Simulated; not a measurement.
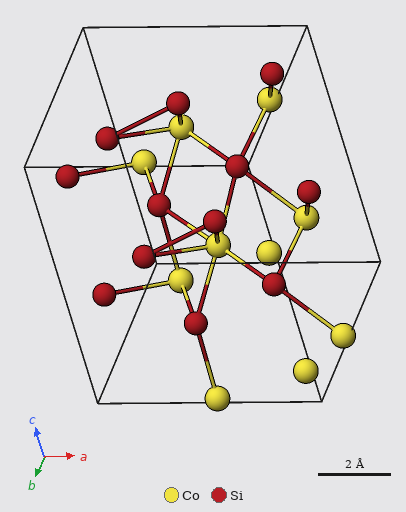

This is the input geometry for a relaxation of crystalline Co₂Si₃ (a generated structure, set up in P-1) (coarse preliminary run). Style: ball-and-stick. Shown: the reduced cell, from a free direction. Lengths and directions refer to the drawn axes.

Case: 4 of 16 Si atoms taken out at random, relaxed further on a centred mesh.

Method: DFT PBE, scalar-relativistic, plane waves, PAW.

Input
```yaml
crystal:
  lattice:
    - [3.756684526, 0.0900064121, 5.0544369456]
    - [3.8521050363, 6.4471481269, -0.0054140981]
    - [0.1011470006, 6.3405870282, 5.0432963571]
  atoms:
    - { symbol: Co, position: [0.9717661799, 0.0271656955, 0.4716533655] }
    - { symbol: Co, position: [0.0288557284, 0.472300296, 0.5265685617] }
    - { symbol: Co, position: [0.6514540219, 0.0510186735, 0.3483942189] }
    - { symbol: Co, position: [0.3491519527, 0.4484359698, 0.6498479853] }
    - { symbol: Co, position: [0.151463288, 0.0510236167, 0.8483878268] }
    - { symbol: Co, position: [0.8491670157, 0.4484479821, 0.1498332903] }
    - { symbol: Co, position: [0.4717627894, 0.0271603071, 0.9716640622] }
    - { symbol: Co, position: [0.5288503269, 0.4723004861, 0.026578413] }
    - { symbol: Si, position: [0.1250895651, 0.6247367042, 0.1244241338] }
    - { symbol: Si, position: [0.7563887161, 0.1755907072, 0.9662588895] }
    - { symbol: Si, position: [0.4683093176, 0.5989389246, 0.2550960758] }
    - { symbol: Si, position: [0.2563822222, 0.1755879236, 0.4662615953] }
    - { symbol: Si, position: [0.9682975522, 0.5989470308, 0.7550919347] }
    - { symbol: Si, position: [0.6250836885, 0.6247319927, 0.6244288813] }
    - { symbol: Si, position: [0.3755279691, 0.8747256789, 0.3738082288] }
    - { symbol: Si, position: [0.7442264426, 0.3238748958, 0.5319718019] }
    - { symbol: Si, position: [0.0323082943, 0.9005218063, 0.2431389405] }
    - { symbol: Si, position: [0.2442388521, 0.3238735654, 0.0319694125] }
    - { symbol: Si, position: [0.5323222371, 0.9005169422, 0.7431369891] }
    - { symbol: Si, position: [0.8755355606, 0.874732275, 0.8738017179] }
  symmetry: { detect: false }
basis:
  ecutwfc: 420
kpoints:
  mp_grid: { grid: [4, 4, 4] }
hamiltonian:
  xc: pbe
scf:
  occupations: { method: gaussian, width: 0.1 }
  lower_state_search: "off"
output:
  forces: true
  stress: true
  eigenvalues: true
relax:
  adjacent_minimum: "off"
  f_tol: 0.04
  max_steps: 25
  cell: { stress_tol: 0.3 }
```

Launched with:
```bash
dft run input.yaml --threads 4 --pin off --max-ram 9216MiB --backend cpu --events-out ev --progress --plain --runs-dir out
```

Question: Predict the outcome.

Answer: After 3 accepted moves (4 points after the start) the energy has fallen by 1.9 meV per atom. The largest force component goes from 0.087 to 0.013 eV/Å. The pressure goes from −0.27 to 0.02 GPa. The SCF was repeated once at an unchanged geometry on a basis and grid sized afresh for the cell, which shifted the energy by less than 0.05 meV per atom at most. The largest moves relative to the cell, 0.027 Å, are those of Si11, Si13, Si17 and Si19. Si11 goes along [−3 0 −1]. By element the largest moves are Si 0.027 Å, Co 0.012 Å. The drawn cell changes as follows: a 6.291 → 6.322 Å (+0.5 %), b 6.298 → 6.322 Å (+0.4 %), c 7.241 → 7.138 Å (−1.4 %), α 106.9° → 106.4°, β 106.6° → 106.4°, γ 106.7° → 106.6°; the volume changes by +0.1 %. Some distances before and after: Co1–Si16 2.445 → 2.428 Å, Co1–Si15 2.387 → 2.371 Å, Si14–Si15 2.527 → 2.514 Å, Co1–Si18 2.436 → 2.427 Å. Within 0.06 Å the space group is Immm at the start and Immm at the end; at a tighter tolerance small leftover displacements or strains of the cell lower it.

History of the run:

```json
{"step": "0", "E − E(0), meV/atom": "0.00", "largest force component, eV/Å": "0.0871", "pressure, GPa": "-0.27", "volume, Å³/atom": "12.034", "note": ""}
{"step": "1", "E − E(0), meV/atom": "-1.10", "largest force component, eV/Å": "0.0530", "pressure, GPa": "-0.16", "volume, Å³/atom": "12.041", "note": ""}
{"step": "2", "E − E(0), meV/atom": "-1.81", "largest force component, eV/Å": "0.0394", "pressure, GPa": "0.09", "volume, Å³/atom": "12.046", "note": ""}
{"step": "3", "E − E(0), meV/atom": "-1.85", "largest force component, eV/Å": "0.0131", "pressure, GPa": "0.02", "volume, Å³/atom": "12.048", "note": ""}
{"step": "4", "E − E(0), meV/atom": "-1.88", "largest force component, eV/Å": "0.0131", "pressure, GPa": "0.02", "volume, Å³/atom": "12.048", "note": "same geometry, new basis"}
```

Final geometry:

```
Co Si
1.0
     3.77450    0.13953    5.06942
     3.94636    6.44267    0.00134
     0.17064    6.30145    5.06978
Co Si
8 12
Direct
  0.97232 0.02775 0.47107
  0.02829 0.47171 0.52716
  0.65017 0.04953 0.34922
  0.35044 0.44993 0.64902
  0.15017 0.04954 0.84922
  0.85045 0.44993 0.14901
  0.47232 0.02775 0.97107
  0.52829 0.47171 0.02716
  0.12433 0.62580 0.12311
  0.75323 0.17650 0.96558
  0.46673 0.60342 0.25213
  0.25323 0.17650 0.46558
  0.96673 0.60342 0.75213
  0.62433 0.62580 0.62311
  0.37629 0.87366 0.37512
  0.74738 0.32297 0.53265
  0.03389 0.89604 0.24610
  0.24739 0.32296 0.03265
  0.53389 0.89604 0.74611
  0.87629 0.87366 0.87512
```

The end point in the same view:

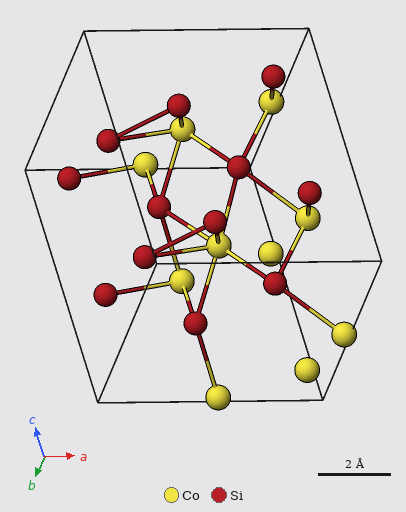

Limits of the set-up: an element that often carries a moment was run without spin polarisation.

The PBE cell relaxation behind this (20 atoms in its input) took 54 s (wall time) on 4 threads of AMD EPYC 9R45 (Zen 5), with a peak memory of 1.4 GiB. The host was shared, and the program was a development build.
